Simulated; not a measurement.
**Molecular dynamics, with input and output: CH4AlF (part 1 of 5)**

- system: CH4AlF
- method: RKS BHLYP-D4/6-31G*

It belongs to a series of runs on one base structure; here: dynamics from the start. Figures and captions count atoms from 1; the log counts them from 0 in places.

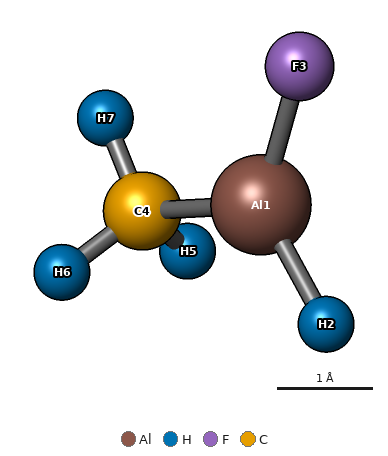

Fig. 1: The starting structure (ball-and-stick view, seen at a tilt; atoms are numbered from 1 in the order of the input). Sticks mark near contacts. Bond lengths as drawn: Al–C 1.94 Å, Al–F 1.65 Å, Al–H 1.58 Å and C–H 1.09 Å.

**The input**
```yaml
crystal:
  periodic: [false, false, false]
  atoms:
    - { symbol: Al, position_ang: [-0.022271, 0.001532, 0.00632] }
    - { symbol: H, position_ang: [0.081006, -0.000631, 1.578031] }
    - { symbol: F, position_ang: [1.412421, -0.001691, -0.803045] }
    - { symbol: C, position_ang: [-1.685481, 0.001537, -0.99646] }
    - { symbol: H, position_ang: [-2.265182, -0.8969, -0.783552] }
    - { symbol: H, position_ang: [-2.311167, 0.846945, -0.710286] }
    - { symbol: H, position_ang: [-1.532526, 0.049207, -2.071708] }
basis:
  gaussian: { orbitals: "6-31G*" }
hamiltonian:
  xc: { name: BHLYP }
  dispersion: d4
md:
  timestep: 0.5
  n_steps: 150
  ensemble: nve
  temperature: 500.0
  initial_velocities: maxwell_boltzmann
  seed: 170763
  masses: [{ species: H, mass: 10.0 }]
```

Hardware: 1 thread of Arm Neoverse V1, 24 GiB of memory available, shared host.

Launch command:
```bash
dft run input.yaml --threads 1 --pin off --max-ram 2048MiB --backend cpu --events-out ev --progress --plain --runs-dir out
```

**Output**
```
Engine: dft, aarch64-unknown-linux-gnu
Functional definition: BHLYP
  parameter a = 0.5
  exchange = (1 - a)*b88_x + a*exact_x
  correlation = lyp_c
604 factors; integrals over basis functions are off by at most 5.8e-4 eV
mean field evaluation 1: about -10411.8723 eV, gradient 4.6e1 eV
mean field evaluation 2: about -10412.0370 eV, gradient 4.7e1 eV
mean field evaluation 4: about -10415.8865 eV, gradient 1.3e0 eV
mean field evaluation 8: about -10415.8937 eV, gradient 1.7e-3 eV
mean field -10415.89372826 eV, -382.7770343672 hartree, gradient 4.8e-5 eV, S^2 0.000000; 0 other end points of the search recorded, 0 dependent functions left out
the calculation of the forces begins
reference -10415.89388572 eV, -382.7770401537 hartree; 16, 16 occupied and 41, 41 virtual orbitals, 604 factors
md step     0: t =     0.00 fs  T =   500.0 K  F+E_penalty+E_count = -10415.99746306 eV  E_kin = 0.323150 eV  conserved = -10415.67431307 eV  (21 SCF iters)
these checks for a lower state are left out or cut short: starts, cluster_reference, orbital_swaps, neighbouring_geometries, increment
604 factors; integrals over basis functions are off by at most 5.8e-4 eV
mean field evaluation 16: about -10415.8922 eV, gradient 4.1e-4 eV
mean field -10415.89223516 eV, -382.7769794969 hartree, gradient 1.3e-5 eV, S^2 0.000000; 0 other end points of the search recorded, 0 dependent functions left out
the calculation of the forces begins
reference -10415.89239275 eV, -382.7769852882 hartree; 16, 16 occupied and 41, 41 virtual orbitals, 604 factors
md step     1: t =     0.50 fs  T =   497.7 K  F+E_penalty+E_count = -10415.99596610 eV  E_kin = 0.321659 eV  conserved = -10415.67430717 eV  (21 SCF iters)
[... from here on the SCF iterations and repeated set-up lines of each step are left out, up to the last step ...]
md step     2: t =     1.00 fs  T =   491.0 K  F+E_penalty+E_count = -10415.99160106 eV  E_kin = 0.317308 eV  conserved = -10415.67429326 eV  (21 SCF iters)
md step     3: t =     1.50 fs  T =   480.1 K  F+E_penalty+E_count = -10415.98458313 eV  E_kin = 0.310311 eV  conserved = -10415.67427239 eV  (22 SCF iters)
md step     4: t =     2.00 fs  T =   465.7 K  F+E_penalty+E_count = -10415.97523893 eV  E_kin = 0.300993 eV  conserved = -10415.67424582 eV  (22 SCF iters)
md step     5: t =     2.50 fs  T =   448.4 K  F+E_penalty+E_count = -10415.96398576 eV  E_kin = 0.289771 eV  conserved = -10415.67421521 eV  (21 SCF iters)
md step     6: t =     3.00 fs  T =   428.8 K  F+E_penalty+E_count = -10415.95130709 eV  E_kin = 0.277125 eV  conserved = -10415.67418215 eV  (21 SCF iters)
md step     7: t =     3.50 fs  T =   407.8 K  F+E_penalty+E_count = -10415.93772710 eV  E_kin = 0.263579 eV  conserved = -10415.67414827 eV  (21 SCF iters)
md step     8: t =     4.00 fs  T =   386.3 K  F+E_penalty+E_count = -10415.92378471 eV  E_kin = 0.249670 eV  conserved = -10415.67411502 eV  (22 SCF iters)
md step     9: t =     4.50 fs  T =   365.0 K  F+E_penalty+E_count = -10415.91000907 eV  E_kin = 0.235925 eV  conserved = -10415.67408394 eV  (21 SCF iters)
md step    10: t =     5.00 fs  T =   344.8 K  F+E_penalty+E_count = -10415.89689632 eV  E_kin = 0.222840 eV  conserved = -10415.67405622 eV  (20 SCF iters)
md step    11: t =     5.50 fs  T =   326.3 K  F+E_penalty+E_count = -10415.88488968 eV  E_kin = 0.210857 eV  conserved = -10415.67403291 eV  (21 SCF iters)
md step    12: t =     6.00 fs  T =   310.0 K  F+E_penalty+E_count = -10415.87436239 eV  E_kin = 0.200348 eV  conserved = -10415.67401482 eV  (20 SCF iters)
md step    13: t =     6.50 fs  T =   296.5 K  F+E_penalty+E_count = -10415.86560440 eV  E_kin = 0.191602 eV  conserved = -10415.67400253 eV  (22 SCF iters)
md step    14: t =     7.00 fs  T =   286.0 K  F+E_penalty+E_count = -10415.85881281 eV  E_kin = 0.184816 eV  conserved = -10415.67399640 eV  (21 SCF iters)
md step    15: t =     7.50 fs  T =   278.6 K  F+E_penalty+E_count = -10415.85408622 eV  E_kin = 0.180090 eV  conserved = -10415.67399637 eV  (21 SCF iters)
md step    16: t =     8.00 fs  T =   274.5 K  F+E_penalty+E_count = -10415.85142375 eV  E_kin = 0.177421 eV  conserved = -10415.67400256 eV  (20 SCF iters)
md step    17: t =     8.50 fs  T =   273.4 K  F+E_penalty+E_count = -10415.85072683 eV  E_kin = 0.176712 eV  conserved = -10415.67401444 eV  (20 SCF iters)
md step    18: t =     9.00 fs  T =   275.1 K  F+E_penalty+E_count = -10415.85180648 eV  E_kin = 0.177775 eV  conserved = -10415.67403144 eV  (20 SCF iters)
md step    19: t =     9.50 fs  T =   279.0 K  F+E_penalty+E_count = -10415.85439322 eV  E_kin = 0.180341 eV  conserved = -10415.67405252 eV  (21 SCF iters)
md step    20: t =    10.00 fs  T =   284.8 K  F+E_penalty+E_count = -10415.85815187 eV  E_kin = 0.184075 eV  conserved = -10415.67407671 eV  (22 SCF iters)
md step    21: t =    10.50 fs  T =   291.8 K  F+E_penalty+E_count = -10415.86269870 eV  E_kin = 0.188596 eV  conserved = -10415.67410282 eV  (20 SCF iters)
md step    22: t =    11.00 fs  T =   299.4 K  F+E_penalty+E_count = -10415.86762146 eV  E_kin = 0.193492 eV  conserved = -10415.67412921 eV  (20 SCF iters)
md step    23: t =    11.50 fs  T =   306.9 K  F+E_penalty+E_count = -10415.87250266 eV  E_kin = 0.198348 eV  conserved = -10415.67415464 eV  (20 SCF iters)
md step    24: t =    12.00 fs  T =   313.7 K  F+E_penalty+E_count = -10415.87694236 eV  E_kin = 0.202765 eV  conserved = -10415.67417746 eV  (22 SCF iters)
md step    25: t =    12.50 fs  T =   319.3 K  F+E_penalty+E_count = -10415.88058264 eV  E_kin = 0.206386 eV  conserved = -10415.67419633 eV  (22 SCF iters)
md step    26: t =    13.00 fs  T =   323.3 K  F+E_penalty+E_count = -10415.88312981 eV  E_kin = 0.208920 eV  conserved = -10415.67420990 eV  (22 SCF iters)
md step    27: t =    13.50 fs  T =   325.2 K  F+E_penalty+E_count = -10415.88437449 eV  E_kin = 0.210157 eV  conserved = -10415.67421720 eV  (21 SCF iters)
md step    28: t =    14.00 fs  T =   324.9 K  F+E_penalty+E_count = -10415.88420705 eV  E_kin = 0.209989 eV  conserved = -10415.67421760 eV  (21 SCF iters)
md step    29: t =    14.50 fs  T =   322.5 K  F+E_penalty+E_count = -10415.88262733 eV  E_kin = 0.208416 eV  conserved = -10415.67421091 eV  (21 SCF iters)
md step    30: t =    15.00 fs  T =   318.0 K  F+E_penalty+E_count = -10415.87974700 eV  E_kin = 0.205550 eV  conserved = -10415.67419745 eV  (21 SCF iters)
md step    31: t =    15.50 fs  T =   311.9 K  F+E_penalty+E_count = -10415.87578392 eV  E_kin = 0.201606 eV  conserved = -10415.67417811 eV  (21 SCF iters)
md step    32: t =    16.00 fs  T =   304.6 K  F+E_penalty+E_count = -10415.87104800 eV  E_kin = 0.196894 eV  conserved = -10415.67415443 eV  (21 SCF iters)
md step    33: t =    16.50 fs  T =   296.8 K  F+E_penalty+E_count = -10415.86591829 eV  E_kin = 0.191790 eV  conserved = -10415.67412796 eV  (22 SCF iters)
md step    34: t =    17.00 fs  T =   288.9 K  F+E_penalty+E_count = -10415.86081476 eV  E_kin = 0.186714 eV  conserved = -10415.67410099 eV  (21 SCF iters)
md step    35: t =    17.50 fs  T =   281.7 K  F+E_penalty+E_count = -10415.85616414 eV  E_kin = 0.182088 eV  conserved = -10415.67407595 eV  (22 SCF iters)
md step    36: t =    18.00 fs  T =   275.9 K  F+E_penalty+E_count = -10415.85236403 eV  E_kin = 0.178309 eV  conserved = -10415.67405472 eV  (21 SCF iters)
md step    37: t =    18.50 fs  T =   271.9 K  F+E_penalty+E_count = -10415.84974990 eV  E_kin = 0.175711 eV  conserved = -10415.67403919 eV  (20 SCF iters)
md step    38: t =    19.00 fs  T =   270.1 K  F+E_penalty+E_count = -10415.84856626 eV  E_kin = 0.174535 eV  conserved = -10415.67403077 eV  (21 SCF iters)
md step    39: t =    19.50 fs  T =   270.6 K  F+E_penalty+E_count = -10415.84894596 eV  E_kin = 0.174916 eV  conserved = -10415.67403007 eV  (20 SCF iters)
md step    40: t =    20.00 fs  T =   273.7 K  F+E_penalty+E_count = -10415.85090060 eV  E_kin = 0.176864 eV  conserved = -10415.67403706 eV  (21 SCF iters)
md step    41: t =    20.50 fs  T =   278.9 K  F+E_penalty+E_count = -10415.85432177 eV  E_kin = 0.180271 eV  conserved = -10415.67405074 eV  (22 SCF iters)
md step    42: t =    21.00 fs  T =   286.1 K  F+E_penalty+E_count = -10415.85899456 eV  E_kin = 0.184925 eV  conserved = -10415.67406978 eV  (21 SCF iters)
md step    43: t =    21.50 fs  T =   294.8 K  F+E_penalty+E_count = -10415.86461968 eV  E_kin = 0.190528 eV  conserved = -10415.67409214 eV  (21 SCF iters)
md step    44: t =    22.00 fs  T =   304.4 K  F+E_penalty+E_count = -10415.87084353 eV  E_kin = 0.196728 eV  conserved = -10415.67411581 eV  (22 SCF iters)
md step    45: t =    22.50 fs  T =   314.3 K  F+E_penalty+E_count = -10415.87729077 eV  E_kin = 0.203152 eV  conserved = -10415.67413869 eV  (21 SCF iters)
md step    46: t =    23.00 fs  T =   324.1 K  F+E_penalty+E_count = -10415.88359690 eV  E_kin = 0.209438 eV  conserved = -10415.67415892 eV  (21 SCF iters)
md step    47: t =    23.50 fs  T =   333.1 K  F+E_penalty+E_count = -10415.88943691 eV  E_kin = 0.215262 eV  conserved = -10415.67417521 eV  (22 SCF iters)
md step    48: t =    24.00 fs  T =   341.0 K  F+E_penalty+E_count = -10415.89454653 eV  E_kin = 0.220360 eV  conserved = -10415.67418673 eV  (22 SCF iters)
md step    49: t =    24.50 fs  T =   347.4 K  F+E_penalty+E_count = -10415.89873534 eV  E_kin = 0.224542 eV  conserved = -10415.67419328 eV  (22 SCF iters)
md step    50: t =    25.00 fs  T =   352.3 K  F+E_penalty+E_count = -10415.90189029 eV  E_kin = 0.227695 eV  conserved = -10415.67419523 eV  (22 SCF iters)
md step    51: t =    25.50 fs  T =   355.5 K  F+E_penalty+E_count = -10415.90397086 eV  E_kin = 0.229778 eV  conserved = -10415.67419335 eV  (21 SCF iters)
md step    52: t =    26.00 fs  T =   357.1 K  F+E_penalty+E_count = -10415.90499729 eV  E_kin = 0.230809 eV  conserved = -10415.67418871 eV  (21 SCF iters)
md step    53: t =    26.50 fs  T =   357.2 K  F+E_penalty+E_count = -10415.90503458 eV  E_kin = 0.230852 eV  conserved = -10415.67418246 eV  (21 SCF iters)
md step    54: t =    27.00 fs  T =   355.9 K  F+E_penalty+E_count = -10415.90417498 eV  E_kin = 0.229999 eV  conserved = -10415.67417567 eV  (20 SCF iters)
md step    55: t =    27.50 fs  T =   353.3 K  F+E_penalty+E_count = -10415.90252148 eV  E_kin = 0.228352 eV  conserved = -10415.67416913 eV  (20 SCF iters)
md step    56: t =    28.00 fs  T =   349.7 K  F+E_penalty+E_count = -10415.90017497 eV  E_kin = 0.226012 eV  conserved = -10415.67416345 eV  (20 SCF iters)
md step    57: t =    28.50 fs  T =   345.1 K  F+E_penalty+E_count = -10415.89722541 eV  E_kin = 0.223067 eV  conserved = -10415.67415862 eV  (20 SCF iters)
md step    58: t =    29.00 fs  T =   339.8 K  F+E_penalty+E_count = -10415.89374941 eV  E_kin = 0.219595 eV  conserved = -10415.67415479 eV  (20 SCF iters)
md step    59: t =    29.50 fs  T =   333.7 K  F+E_penalty+E_count = -10415.88981087 eV  E_kin = 0.215659 eV  conserved = -10415.67415146 eV  (20 SCF iters)
md step    60: t =    30.00 fs  T =   327.0 K  F+E_penalty+E_count = -10415.88546681 eV  E_kin = 0.211319 eV  conserved = -10415.67414813 eV  (20 SCF iters)
md step    61: t =    30.50 fs  T =   319.7 K  F+E_penalty+E_count = -10415.88077459 eV  E_kin = 0.206630 eV  conserved = -10415.67414424 eV  (21 SCF iters)
md step    62: t =    31.00 fs  T =   312.0 K  F+E_penalty+E_count = -10415.87579980 eV  E_kin = 0.201660 eV  conserved = -10415.67413935 eV  (20 SCF iters)
md step    63: t =    31.50 fs  T =   304.0 K  F+E_penalty+E_count = -10415.87062305 eV  E_kin = 0.196490 eV  conserved = -10415.67413317 eV  (21 SCF iters)
md step    64: t =    32.00 fs  T =   295.9 K  F+E_penalty+E_count = -10415.86534438 eV  E_kin = 0.191219 eV  conserved = -10415.67412554 eV  (20 SCF iters)
md step    65: t =    32.50 fs  T =   287.7 K  F+E_penalty+E_count = -10415.86008499 eV  E_kin = 0.185968 eV  conserved = -10415.67411666 eV  (20 SCF iters)
md step    66: t =    33.00 fs  T =   279.9 K  F+E_penalty+E_count = -10415.85498514 eV  E_kin = 0.180878 eV  conserved = -10415.67410682 eV  (20 SCF iters)
md step    67: t =    33.50 fs  T =   272.5 K  F+E_penalty+E_count = -10415.85019924 eV  E_kin = 0.176103 eV  conserved = -10415.67409627 eV  (20 SCF iters)
md step    68: t =    34.00 fs  T =   265.8 K  F+E_penalty+E_count = -10415.84588922 eV  E_kin = 0.171803 eV  conserved = -10415.67408605 eV  (21 SCF iters)
md step    69: t =    34.50 fs  T =   260.2 K  F+E_penalty+E_count = -10415.84221403 eV  E_kin = 0.168137 eV  conserved = -10415.67407660 eV  (21 SCF iters)
md step    70: t =    35.00 fs  T =   255.7 K  F+E_penalty+E_count = -10415.83932040 eV  E_kin = 0.165252 eV  conserved = -10415.67406856 eV  (20 SCF iters)
md step    71: t =    35.50 fs  T =   252.6 K  F+E_penalty+E_count = -10415.83733258 eV  E_kin = 0.163270 eV  conserved = -10415.67406253 eV  (20 SCF iters)
md step    72: t =    36.00 fs  T =   251.1 K  F+E_penalty+E_count = -10415.83634313 eV  E_kin = 0.162284 eV  conserved = -10415.67405900 eV  (21 SCF iters)
md step    73: t =    36.50 fs  T =   251.2 K  F+E_penalty+E_count = -10415.83640542 eV  E_kin = 0.162347 eV  conserved = -10415.67405829 eV  (21 SCF iters)
md step    74: t =    37.00 fs  T =   252.9 K  F+E_penalty+E_count = -10415.83752824 eV  E_kin = 0.163468 eV  conserved = -10415.67406061 eV  (20 SCF iters)
md step    75: t =    37.50 fs  T =   256.2 K  F+E_penalty+E_count = -10415.83967294 eV  E_kin = 0.165607 eV  conserved = -10415.67406598 eV  (20 SCF iters)
md step    76: t =    38.00 fs  T =   261.0 K  F+E_penalty+E_count = -10415.84275340 eV  E_kin = 0.168679 eV  conserved = -10415.67407421 eV  (20 SCF iters)
md step    77: t =    38.50 fs  T =   267.0 K  F+E_penalty+E_count = -10415.84663876 eV  E_kin = 0.172554 eV  conserved = -10415.67408496 eV  (20 SCF iters)
md step    78: t =    39.00 fs  T =   274.0 K  F+E_penalty+E_count = -10415.85115874 eV  E_kin = 0.177061 eV  conserved = -10415.67409782 eV  (20 SCF iters)
md step    79: t =    39.50 fs  T =   281.6 K  F+E_penalty+E_count = -10415.85611114 eV  E_kin = 0.181999 eV  conserved = -10415.67411211 eV  (20 SCF iters)
md step    80: t =    40.00 fs  T =   289.6 K  F+E_penalty+E_count = -10415.86127132 eV  E_kin = 0.187144 eV  conserved = -10415.67412714 eV  (20 SCF iters)
md step    81: t =    40.50 fs  T =   297.5 K  F+E_penalty+E_count = -10415.86640299 eV  E_kin = 0.192261 eV  conserved = -10415.67414223 eV  (20 SCF iters)
md step    82: t =    41.00 fs  T =   305.0 K  F+E_penalty+E_count = -10415.87126937 eV  E_kin = 0.197113 eV  conserved = -10415.67415666 eV  (21 SCF iters)
md step    83: t =    41.50 fs  T =   311.7 K  F+E_penalty+E_count = -10415.87564449 eV  E_kin = 0.201475 eV  conserved = -10415.67416980 eV  (21 SCF iters)
md step    84: t =    42.00 fs  T =   317.4 K  F+E_penalty+E_count = -10415.87932373 eV  E_kin = 0.205143 eV  conserved = -10415.67418100 eV  (21 SCF iters)
md step    85: t =    42.50 fs  T =   321.7 K  F+E_penalty+E_count = -10415.88213342 eV  E_kin = 0.207944 eV  conserved = -10415.67418985 eV  (21 SCF iters)
md step    86: t =    43.00 fs  T =   324.5 K  F+E_penalty+E_count = -10415.88393839 eV  E_kin = 0.209742 eV  conserved = -10415.67419593 eV  (21 SCF iters)
md step    87: t =    43.50 fs  T =   325.6 K  F+E_penalty+E_count = -10415.88464815 eV  E_kin = 0.210449 eV  conserved = -10415.67419895 eV  (22 SCF iters)
md step    88: t =    44.00 fs  T =   325.0 K  F+E_penalty+E_count = -10415.88422094 eV  E_kin = 0.210022 eV  conserved = -10415.67419880 eV  (21 SCF iters)
md step    89: t =    44.50 fs  T =   322.6 K  F+E_penalty+E_count = -10415.88266605 eV  E_kin = 0.208471 eV  conserved = -10415.67419542 eV  (21 SCF iters)
md step    90: t =    45.00 fs  T =   318.5 K  F+E_penalty+E_count = -10415.88004472 eV  E_kin = 0.205856 eV  conserved = -10415.67418888 eV  (21 SCF iters)
md step    91: t =    45.50 fs  T =   313.0 K  F+E_penalty+E_count = -10415.87646954 eV  E_kin = 0.202290 eV  conserved = -10415.67417925 eV  (21 SCF iters)
md step    92: t =    46.00 fs  T =   306.3 K  F+E_penalty+E_count = -10415.87210296 eV  E_kin = 0.197936 eV  conserved = -10415.67416668 eV  (21 SCF iters)
md step    93: t =    46.50 fs  T =   298.6 K  F+E_penalty+E_count = -10415.86715468 eV  E_kin = 0.193003 eV  conserved = -10415.67415145 eV  (21 SCF iters)
md step    94: t =    47.00 fs  T =   290.5 K  F+E_penalty+E_count = -10415.86187747 eV  E_kin = 0.187743 eV  conserved = -10415.67413399 eV  (22 SCF iters)
md step    95: t =    47.50 fs  T =   282.3 K  F+E_penalty+E_count = -10415.85656062 eV  E_kin = 0.182446 eV  conserved = -10415.67411453 eV  (20 SCF iters)
md step    96: t =    48.00 fs  T =   274.5 K  F+E_penalty+E_count = -10415.85152180 eV  E_kin = 0.177428 eV  conserved = -10415.67409408 eV  (22 SCF iters)
md step    97: t =    48.50 fs  T =   267.7 K  F+E_penalty+E_count = -10415.84709353 eV  E_kin = 0.173020 eV  conserved = -10415.67407358 eV  (20 SCF iters)
md step    98: t =    49.00 fs  T =   262.3 K  F+E_penalty+E_count = -10415.84360693 eV  E_kin = 0.169553 eV  conserved = -10415.67405439 eV  (21 SCF iters)
md step    99: t =    49.50 fs  T =   258.9 K  F+E_penalty+E_count = -10415.84137052 eV  E_kin = 0.167333 eV  conserved = -10415.67403797 eV  (21 SCF iters)
md step   100: t =    50.00 fs  T =   257.8 K  F+E_penalty+E_count = -10415.84064662 eV  E_kin = 0.166621 eV  conserved = -10415.67402593 eV  (20 SCF iters)
md step   101: t =    50.50 fs  T =   259.3 K  F+E_penalty+E_count = -10415.84162638 eV  E_kin = 0.167607 eV  conserved = -10415.67401974 eV  (20 SCF iters)
md step   102: t =    51.00 fs  T =   263.6 K  F+E_penalty+E_count = -10415.84440679 eV  E_kin = 0.170386 eV  conserved = -10415.67402041 eV  (20 SCF iters)
md step   103: t =    51.50 fs  T =   270.7 K  F+E_penalty+E_count = -10415.84897359 eV  E_kin = 0.174945 eV  conserved = -10415.67402886 eV  (21 SCF iters)
```

The BHLYP-D4/6-31G* dynamics run behind this (7 atoms in its input) took 4 min of wall time on one thread of Arm Neoverse V1. The machine was shared with other jobs. The program was a development build.
